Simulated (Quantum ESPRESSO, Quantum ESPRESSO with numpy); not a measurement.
# Carriers in CO2 (invented, CdI2 type), part 5 of 5

Aim: where do the bands of CO2 (invented, CdI2 type) have their extrema, how heavy are electrons and holes, and what Seebeck coefficient follows?

Quantum ESPRESSO 7.5; DFT PBEsol, scalar-relativistic, plane waves, GBRV ultrasoft pseudopotentials.

So far. Step 4 (Ground state): At this level the gap is 4.79 eV on the k-mesh of the self-consistent run, which can miss the band edges. Step 6 (Bands along a path): On this path the gap is indirect, 4.78 eV, with the valence top between Γ and M and the conduction bottom at M. The least direct gap is 5.22 eV. The relaxed cell has a = 2.348, c = 5.104 Å (conventional setting).

## (9) Curvature at the band edges

The curvature is taken from levels at small steps around each extremum, in 13 directions and at two step lengths.

bands.in

```
&CONTROL
  verbosity = 'high'
  calculation = 'bands'
  prefix      = 'x'
  outdir      = './tmp'
  pseudo_dir  = './pseudo'
/
&SYSTEM
  nbnd = 17
  ibrav       = 0
  nat         = 3
  ntyp        = 2
  ecutwfc     = 45.0
  ecutrho     = 270.0
  occupations = 'fixed'
/
&ELECTRONS
  diago_full_acc = .true.
  diago_thr_init = 1.0d-9
  conv_thr         = 1.0d-12
  mixing_beta      = 0.7
  electron_maxstep = 100
/
ATOMIC_SPECIES
 C      12.0110  C.upf
 O      15.9990  O.upf
CELL_PARAMETERS angstrom
     2.348070461    0.000000000    0.000000000
    -1.174035231    2.033488669    0.000000000
     0.000000000    0.000000000    5.103641151
ATOMIC_POSITIONS crystal
 C      0.000000000   0.000000000   0.000000000
 O      0.333333333   0.666666667   0.171556534
 O      0.666666667   0.333333333   0.828443466
K_POINTS crystal
 159
   0.000000000 -0.500000000  0.000000000 1
   0.014948281 -0.507474141  0.000000000 1
   0.000000000 -0.487054409  0.000000000 1
   0.000000000 -0.500000000  0.032490789 1
   0.010570031 -0.496131100  0.000000000 1
   0.010570031 -0.514438931  0.000000000 1
   0.010570031 -0.505285015  0.022974457 1
   0.010570031 -0.505285015 -0.022974457 1
      [... 151 more points cut here ...]
```

Run with:

```console
> OMP_NUM_THREADS=1 mpirun -n 4 pw.x -nk 4 -in bands.in > bands.out
```

Log:

```text
[banners, grids, parts of the stress and lines that vanish by symmetry left out]
[banner, memory and clock lines left out]
Program PWSCF v.7.5

     Atomic positions and unit cell read from directory:
     ./tmp/x.save/

     Message from routine setup:
     using ibrav=0 with symmetry is DISCOURAGED, use correct ibrav instead

     G-vector sticks info

     bravais-lattice index     =            0
     lattice parameter (alat)  =       4.4372  a.u.
     unit-cell volume          =     164.4484 (a.u.)^3
     number of atoms/cell      =            3
     number of atomic types    =            2
     number of electrons       =        16.00
     number of Kohn-Sham states=           17
     kinetic-energy cutoff     =      45.0000  Ry
     charge density cutoff     =     270.0000  Ry
     Exchange-correlation= SLA  PW   PSX  PSC
                           (   1   4  10   8   0   0   0)

     celldm(1)=   4.437210  celldm(2)=   0.000000  celldm(3)=   0.000000
     celldm(4)=   0.000000  celldm(5)=   0.000000  celldm(6)=   0.000000

     crystal axes: (cart. coord. in units of alat)
               a(1) = (   1.000000   0.000000   0.000000 )
               a(2) = (  -0.500000   0.866025   0.000000 )
               a(3) = (   0.000000   0.000000   2.173547 )

     reciprocal axes: (cart. coord. in units 2 pi/alat)
               b(1) = (  1.000000  0.577350 -0.000000 )
               b(2) = (  0.000000  1.154701  0.000000 )
               b(3) = (  0.000000 -0.000000  0.460077 )

     PseudoPot. # 1 for C  read from file:
     ./pseudo/C.upf
     Pseudo is Ultrasoft + core correction, Zval =  4.0
     Using radial grid of  721 points,  4 beta functions with:
                l(1) =   0
                l(2) =   0
                l(3) =   1
                l(4) =   1
     Q(r) pseudized with  8 coefficients,  rinner =    1.100   1.100   1.100

     PseudoPot. # 2 for O  read from file:
     ./pseudo/O.upf
     Pseudo is Ultrasoft + core correction, Zval =  6.0
     Using radial grid of  737 points,  5 beta functions with:
                l(1) =   0
                l(2) =   0
                l(3) =   1
                l(4) =   1
                l(5) =   2
     Q(r) pseudized with  8 coefficients,  rinner =    0.900   0.900   0.900
                                                       0.900   0.900

     atomic species   valence    mass     pseudopotential
     C                 4.00    12.01100     C ( 1.00)
     O                 6.00    15.99900     O ( 1.00)

     12 Sym. Ops., with inversion, found

   Cartesian axes

     site n.     atom                  positions (alat units)
         1        C      tau(   1) = (   0.0000000   0.0000000   0.0000000  )
         2        O      tau(   2) = (  -0.0000000   0.5773503   0.3728862  )
         3        O      tau(   3) = (   0.5000000   0.2886751   1.8006607  )

   Crystallographic axes

     site n.     atom                  positions (cryst. coord.)
         1        C      tau(   1) = (  0.0000000  0.0000000  0.0000000  )
         2        O      tau(   2) = (  0.3333333  0.6666667  0.1715565  )
         3        O      tau(   3) = (  0.6666667  0.3333333  0.8284435  )

     number of k points=   159
                       cart. coord. in units 2pi/alat
        k(    1) = (   0.0000000  -0.5773503   0.0000000), wk =   0.0125786
        k(    2) = (   0.0149483  -0.5773503   0.0000000), wk =   0.0125786
        k(    3) = (   0.0000000  -0.5624020   0.0000000), wk =   0.0125786
        [... further k-points left out ...]
        [...]

                       cryst. coord.
        k(    1) = (   0.0000000  -0.5000000   0.0000000), wk =   0.0125786
        k(    2) = (   0.0149483  -0.5074741   0.0000000), wk =   0.0125786
        k(    3) = (   0.0000000  -0.4870544   0.0000000), wk =   0.0125786
        [... further k-points left out ...]
        [...]

     Dense  grid:    12357 G-vectors     FFT dimensions: (  24,  24,  54)

     Smooth grid:     6761 G-vectors     FFT dimensions: (  20,  20,  45)

     Dynamical RAM for                 wfc:       0.22 MB

     Dynamical RAM for     wfc (w. buffer):       0.22 MB

     Dynamical RAM for           str. fact:       0.38 MB

     Dynamical RAM for           local pot:       0.00 MB

     Dynamical RAM for          nlocal pot:       0.43 MB

     Dynamical RAM for                qrad:       1.88 MB

     Dynamical RAM for          rho,v,vnew:       1.28 MB

     Dynamical RAM for           G-vectors:       0.76 MB

     Dynamical RAM for          h,s,v(r/c):       0.05 MB

     Dynamical RAM for          <psi|beta>:       0.01 MB

     Dynamical RAM for                 psi:       0.43 MB

     Dynamical RAM for                hpsi:       0.43 MB

     Dynamical RAM for                spsi:       0.43 MB

     Dynamical RAM for      wfcinit/wfcrot:       0.44 MB

     Dynamical RAM for           addusdens:       5.23 MB

     Check: negative core charge=   -0.000004

     The potential is recalculated from file :
     ./tmp/x.save/charge-density

     Starting wfcs are   12 randomized atomic wfcs +    5 random wfcs

     Band Structure Calculation
     Davidson diagonalization with overlap

     Computing kpt #:     1  of    40 on this pool

     Computing kpt #:     2  of    40 on this pool

     Computing kpt #:     3  of    40 on this pool

     Computing kpt #:     4  of    40 on this pool

     Computing kpt #:     5  of    40 on this pool

     Computing kpt #:     6  of    40 on this pool

     Computing kpt #:     7  of    40 on this pool

     Computing kpt #:     8  of    40 on this pool

     Computing kpt #:     9  of    40 on this pool

     Computing kpt #:    10  of    40 on this pool

     Computing kpt #:    11  of    40 on this pool

     Computing kpt #:    12  of    40 on this pool

     Computing kpt #:    13  of    40 on this pool

     Computing kpt #:    14  of    40 on this pool

[...]
Computing kpt #:    34  of    40 on this pool

     Computing kpt #:    35  of    40 on this pool

     Computing kpt #:    36  of    40 on this pool

     Computing kpt #:    37  of    40 on this pool

     Computing kpt #:    38  of    40 on this pool

     Computing kpt #:    39  of    40 on this pool

     Computing kpt #:    40  of    40 on this pool

     ethr =  1.00E-09,  avg # of iterations = 24.3

     End of band structure calculation

          k = 0.0000-0.5774 0.0000 (   844 PWs)   bands (ev):

   -15.0851 -13.2830  -6.6024  -4.3926  -0.9304   1.3629   3.9892   4.2263
     9.4432  12.9341  14.6270  16.2370  20.3525  22.5450  23.3995  28.6632
    30.9550

          k = 0.0149-0.5774 0.0000 (   840 PWs)   bands (ev):

   -15.0814 -13.2813  -6.6036  -4.3883  -0.9481   1.3583   3.9943   4.2129
     9.4581  12.9506  14.6245  16.2358  20.3600  22.5473  23.4043  28.6624
    30.9533

     [... levels at further k-points left out ...]

     [... levels at further points cut ...]
          k = 0.2341 0.3583-0.0173 (   842 PWs)   bands (ev):

   -16.6316 -12.6033  -5.1956  -3.7305  -0.9269   0.8265   2.7522   4.6437
    11.3321  13.4795  14.5719  15.6022  19.2211  24.1367  25.1254  26.3885
    30.7354

     XML data file, pseudopotentials, collected wavefunctions
```

Wall time 4 s (4 MPI ranks of Arm Neoverse V1, shared host); peak memory 0.08 GiB.

Numbers from this step:

```
gap                             : 4.781 eV
least direct gap at the extrema : 5.217 eV
```

Principal masses from central differences at 0.008 and 0.03 1/Å; none where several bands meet, where no mass tensor could be fitted or where the gap at the point is too small for a parabola; 0.04 and 0.08 1/Å away from Γ, extrapolated to zero step, since the plane-wave count jumps with k. Band extrema:

```csv
band,point,k1,k2,k3,valleys in the zone,degeneracy,E - E_VBM (eV),direct gap there (eV),m1 (m_e),m2 (m_e),m3 (m_e),DOS mass of one valley (m_e),conductivity mass (m_e),non-parabolicity (1/eV)
conduction,M,0,0.5,0,3,1,4.781,5.217,0.408,1.87,56.1,3.5,0.999,-
valence,"(0,0.19,-0.11)",0,0.1869,-0.1117,6,1,0,6.253,-,-,-,-,-,-
valence,Γ-K 0.65,0.2168,0.2168,0,6,1,-0.0086,6.735,1.54,2.11,4.59,2.47,2.24,-
```

Cartesian directions of the cell. Directional masses, by row:

```csv
band,point,branch from the edge,offset from the edge (eV),m along 100 (m_e),m along 010 (m_e),m along 001 (m_e),m along 110 (m_e),m along 101 (m_e),m along 011 (m_e),m along 111 (m_e)
conduction,M,1,0,0.408,1.88,46.1,0.671,0.809,4.38,1.03
valence,"(0,0.19,-0.11)",1,0,0.301,2.15,-,0.528,0.602,4.27,0.791
valence,Γ-K 0.65,1,0,1.94,1.66,4.58,1.57,2.84,2.38,2.03
```

The refined gap is 4.781 eV, 8 meV under the value on the ground-state mesh, which misses an extremum.

## (10) Transport from the interpolated bands

Boltzmann transport with one relaxation time: doping only moves the chemical potential, and τ drops out of the Seebeck and Hall coefficients.

This step: DFT PBEsol, scalar-relativistic, plane waves, GBRV ultrasoft pseudopotentials (Quantum ESPRESSO with numpy post-processing).

This step gave:

```yaml
hole_density_of_states_mass_at_300_k: 15.2 m_e, all valleys
electron_density_of_states_mass_at_300_k: 6.34 m_e, all valleys; rough where light
gap_used: 4.781 eV
```

Rigid bands, constant relaxation time; rows that the mesh does not resolve are left out; y agrees with x. Transport, by row, the first 40 of 48 rows:

```csv
T (K),"doping (cm^-3, + holes)",mu - E_VBM (eV),S x (uV/K),S z (uV/K),sigma/tau x (1/(Ω m s)),sigma/tau z (1/(Ω m s)),kappa_e/tau x (W/(m K s)),kappa_e/tau z (W/(m K s)),S² sigma/tau x (W/(m K² s)),S² sigma/tau z (W/(m K² s)),"R_H, B along z (cm³/C)",Lorenz number (1e-8 V²/K²),conductivity mass (m_e),minority/majority carriers,mean S with tau ~ 1/DOS (uV/K)
300,-1.00e21,4.832,-123.2,-68.8,4.14e19,1.58e17,2.24e14,7.84e11,6.28e11,7.50e8,-0.00376,1.81,1.02,9.90e-82,-119.2
300,-3.00e20,4.781,-222,-159.3,1.25e19,6.86e16,6.04e13,2.42e11,6.15e11,1.74e9,-0.0125,1.61,1.01,2.40e-80,-213.4
300,-1.00e20,4.748,-315.5,-252,4.16e18,2.58e16,1.95e13,8.02e10,4.15e11,1.64e9,-0.0373,1.56,1.01,2.60e-79,-304.2
300,-3.00e19,4.715,-418.8,-355.3,1.25e18,8.08e15,5.77e12,2.40e10,2.19e11,1.02e9,-0.124,1.54,1.01,3.10e-78,-406.4
300,-1.00e19,4.686,-513.3,-449.9,4.17e17,2.73e15,1.92e12,7.98e9,1.10e11,5.52e8,-0.372,1.53,1.01,2.90e-77,-500.6
300,-3.00e18,4.654,-617.1,-553.6,1.25e17,8.22e14,5.75e11,2.39e9,4.76e10,2.52e8,-1.24,1.53,1.01,3.20e-76,-604.2
300,-1.00e18,4.626,-711.7,-648.2,4.17e16,2.74e14,1.92e11,7.98e8,2.11e10,1.15e8,-3.72,1.53,1.01,2.90e-75,-698.8
300,-1.00e17,4.566,-910.1,-846.6,4.17e15,2.75e13,1.91e10,79700000,3.45e9,19700000,-37.2,1.53,1.01,2.90e-73,-897.2
300,1.00e17,0.2484,1009,1059,4.05e15,1.53e14,1.89e10,7.02e8,4.12e9,1.71e8,34.7,1.55,1.02,2.90e-73,974.6
300,1.00e18,0.1888,810.8,860.8,4.05e16,1.53e15,1.89e11,7.02e9,2.66e10,1.13e9,3.47,1.55,1.02,2.90e-75,776.1
300,3.00e18,0.1604,716.2,766.1,1.22e17,4.59e15,5.66e11,2.11e10,6.23e10,2.69e9,1.16,1.55,1.02,3.20e-76,681.5
300,1.00e19,0.1292,612.4,662.3,4.05e17,1.53e16,1.89e12,7.03e10,1.52e11,6.71e9,0.347,1.55,1.02,2.90e-77,577.8
300,3.00e19,0.1007,517.9,567.5,1.21e18,4.60e16,5.67e12,2.11e11,3.25e11,1.48e10,0.116,1.56,1.03,3.20e-78,483.2
300,1.00e20,0.0691,414.5,463.3,4.03e18,1.54e17,1.89e13,7.09e11,6.93e11,3.31e10,0.0347,1.56,1.03,2.80e-79,379.9
300,3.00e20,0.0393,320.9,367.5,1.20e19,4.71e17,5.70e13,2.17e12,1.24e12,6.36e10,0.0116,1.58,1.04,3.00e-80,286.4
300,1.00e21,0.0032,220.8,260.5,3.90e19,1.66e18,1.92e14,7.73e12,1.90e12,1.12e11,0.00355,1.64,1.06,2.20e-81,186.9
600,-1.00e21,4.809,-180.4,-125.5,4.07e19,1.23e17,4.00e14,1.00e12,1.33e12,1.94e9,-0.00377,1.64,1.04,1.60e-40,-175.8
600,-3.00e20,4.729,-282.8,-223.5,1.23e19,4.48e16,1.13e14,3.02e11,9.83e11,2.24e9,-0.0125,1.53,1.03,2.50e-39,-277.1
600,-1.00e20,4.668,-377.3,-317,4.10e18,1.58e16,3.68e13,1.00e11,5.84e11,1.59e9,-0.0376,1.49,1.03,2.40e-38,-371
600,-3.00e19,4.604,-480.9,-420.3,1.23e18,4.86e15,1.10e13,3.01e10,2.85e11,8.58e8,-0.125,1.48,1.03,2.80e-37,-474.5
600,-1.00e19,4.546,-575.6,-514.9,4.10e17,1.63e15,3.65e12,1.00e10,1.36e11,4.32e8,-0.376,1.48,1.03,2.50e-36,-569.1
600,-3.00e18,4.484,-679.3,-618.6,1.23e17,4.90e14,1.09e12,3.01e9,5.68e10,1.87e8,-1.25,1.48,1.03,2.80e-35,-672.8
600,-1.00e18,4.427,-774,-713.3,4.10e16,1.63e14,3.64e11,1.00e9,2.46e10,83100000,-3.76,1.48,1.03,2.50e-34,-767.5
600,-1.00e17,4.308,-972.4,-911.7,4.10e15,1.63e13,3.64e10,1.00e8,3.88e9,13600000,-37.6,1.48,1.03,2.50e-32,-965.9
600,1.00e17,0.5467,1085,1108,3.25e15,1.62e14,2.49e10,1.23e9,3.82e9,1.99e8,39.6,1.28,1.27,2.50e-32,1048
600,1.00e18,0.4277,886.4,909.1,3.25e16,1.62e15,2.49e11,1.23e10,2.55e10,1.34e9,3.96,1.28,1.27,2.50e-34,849.4
600,3.00e18,0.3709,791.7,814.4,9.74e16,4.86e15,7.47e11,3.69e10,6.10e10,3.22e9,1.32,1.28,1.27,2.80e-35,754.8
600,1.00e19,0.3086,688,710.7,3.25e17,1.62e16,2.49e12,1.23e11,1.54e11,8.18e9,0.396,1.28,1.27,2.50e-36,651
600,3.00e19,0.2517,593.3,616,9.73e17,4.86e16,7.47e12,3.69e11,3.43e11,1.84e10,0.132,1.28,1.27,2.80e-37,556.4
600,1.00e20,0.1891,489.7,512.1,3.24e18,1.62e17,2.49e13,1.23e12,7.77e11,4.25e10,0.0396,1.28,1.27,2.50e-38,452.8
600,3.00e20,0.1313,395.4,417.3,9.67e18,4.86e17,7.46e13,3.71e12,1.51e12,8.47e10,0.0132,1.29,1.28,2.70e-39,358.5
600,1.00e21,0.0655,292.8,313,3.17e19,1.62e18,2.48e14,1.25e13,2.72e12,1.59e11,0.00401,1.3,1.3,2.30e-40,256.1
900,-1.00e21,4.774,-215,-161.4,4.01e19,1.02e17,5.65e14,1.14e12,1.85e12,2.65e9,-0.00377,1.56,1.05,1.30e-26,-209.9
900,-3.00e20,4.664,-318.1,-261.8,1.21e19,3.45e16,1.62e14,3.42e11,1.22e12,2.37e9,-0.0126,1.49,1.05,1.80e-25,-312.6
900,-1.00e20,4.574,-412.7,-355.7,4.04e18,1.20e16,5.34e13,1.14e11,6.88e11,1.51e9,-0.0377,1.47,1.04,1.70e-24,-407
900,-3.00e19,4.479,-516.4,-459.1,1.21e18,3.64e15,1.59e13,3.41e10,3.23e11,7.66e8,-0.126,1.46,1.04,2.00e-23,-510.7
900,-1.00e19,4.393,-611,-553.7,4.04e17,1.22e15,5.31e12,1.14e10,1.51e11,3.73e8,-0.377,1.46,1.04,1.80e-22,-605.3
900,-3.00e18,4.3,-714.8,-657.5,1.21e17,3.66e14,1.59e12,3.41e9,6.20e10,1.58e8,-1.26,1.46,1.04,2.00e-21,-709.1
900,-1.00e18,4.214,-809.5,-752.1,4.04e16,1.22e14,5.30e11,1.14e9,2.65e10,68900000,-3.77,1.46,1.04,1.80e-20,-803.7
900,-1.00e17,4.036,-1008,-950.5,4.04e15,1.22e13,5.30e10,1.14e8,4.11e9,11000000,-37.7,1.46,1.04,1.80e-18,-1002
```

Mean of the diagonal. The Seebeck coefficient by p-type doping:

```csv
p-type doping (cm^-3),300 K (μV/K),600 K (μV/K),900 K (μV/K)
1.0e17,1026,1092,1127
1.0e18,828,894,928
3.0e18,733,799,834
1.0e19,629,696,730
3.0e19,534,601,635
1.0e20,431,497,532
3.0e20,336,403,437
1.0e21,234,300,333
```

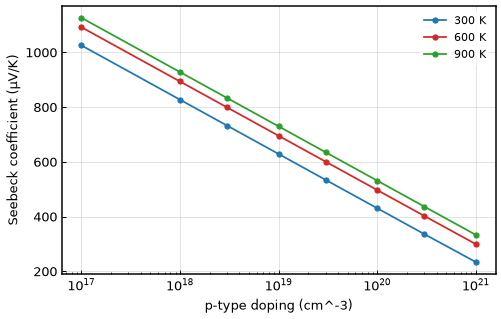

Seebeck coefficient, plotted against p-type doping.

The density of states has structure finer than the step of the table below, so its rows give means over 0.5 eV, whole bins alone (the curve runs from -1.5 to 6.26 eV). Peaks (eV: height): -0.66: 3.36, -0.34: 5.43.

Table of density of states by energy, zero at the valence-band maximum; means over each step:

```csv
energy (eV),density of states (states/eV/cell)
-1.0,2.09
-0.5,3.39
0.0,1.52
0.5,0
1.0,0
1.5,0
2.0,0
2.5,0
3.0,0
3.5,0
4.0,0
4.5,0.00133
5.0,0.501
5.5,0.638
6.0,0.805
```

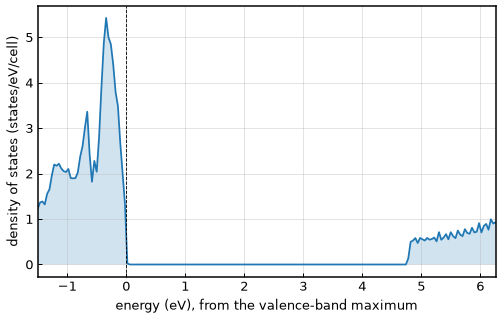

Density of states, plotted against energy.

Settings: bands on 18×18×8 points, 1505 star functions (5 a point), sums on 99×99×42; no shift of the gap.

The thermal density-of-states mass of electrons, 6.3 mₑ, differs from 7.3 mₑ from the curvature and the valley count: the parabola holds only over less than kT, as along a flat, narrow band, or the sum near the edge is coarse.

## (11) Results

```json
{
  "gap": "4.781 eV, indirect",
  "valence-band maximum": "k = (0, 0.19, -0.11)",
  "conduction-band minimum": "M",
  "electron masses (mₑ)": "0.408, 1.87, 56.1",
  "electron valleys": "3",
  "hole valleys": "6",
  "hole masses along [100], from the top branch down (mₑ)": "0.301",
  "hole masses along [001], from the top branch down (mₑ)": "",
  "Seebeck coefficient at 300 K, n-type 1e19 cm⁻³ (x, y, z)": "-513, -513, -450 µV/K",
  "Seebeck coefficient at 300 K, p-type 1e19 cm⁻³ (x, y, z)": "612, 612, 662 µV/K"
}
```

In words: CO2 (invented, CdI2 type) has an indirect gap of 4.78 eV at this level, from k = (0, 0.19, -0.11) to M, with conductivity masses of 1.00 mₑ (from the curvature) for electrons and 1.0 mₑ (thermal average) for holes. The conduction valley is strongly anisotropic: its heaviest mass is 138 times its lightest. At 1e20 cm⁻³ and 300 K the power factor over τ is larger for holes, by a factor of 1.7; equal relaxation times are assumed, which favours heavy bands. Between 1e17 and 1e18 cm⁻³ the Seebeck coefficient of holes falls by 198 µV/K, the (k/e) ln 10 = 198 µV/K a decade of a non-degenerate gas. At 300 K and 1e18 cm⁻³ the holes give a Lorenz number of 1.55e-8 V²/K², against 1.86e-8 for one parabolic band: bands that are flat along one direction or narrow against kT pull it down (1.49e-8 in two dimensions). At 300 K and 1e18 cm⁻³ the electrons give a Lorenz number of 1.53e-8 V²/K², against 1.86e-8 for one parabolic band: bands that are flat along one direction or narrow against kT pull it down (1.49e-8 in two dimensions). Semilocal functionals usually give gaps that are too small, and light masses that are too light along with them. The structure was built on a prototype and is not known to exist; its stability against other structures was not tested. A zone-centre mode is imaginary: this structure is unstable and would distort.

[Launcher and loader lines and one remark on files are left out of these logs.]

[Logs are printed without paths, hosts, clocks, repeated set-up lines and the standing remarks that a program may print on its own settings, such as how far it seeks lower states.]

[Hosts, paths, dates, database ids (printed as entryN), source tags and the programs' standing remarks are cut or masked in the printed files.]
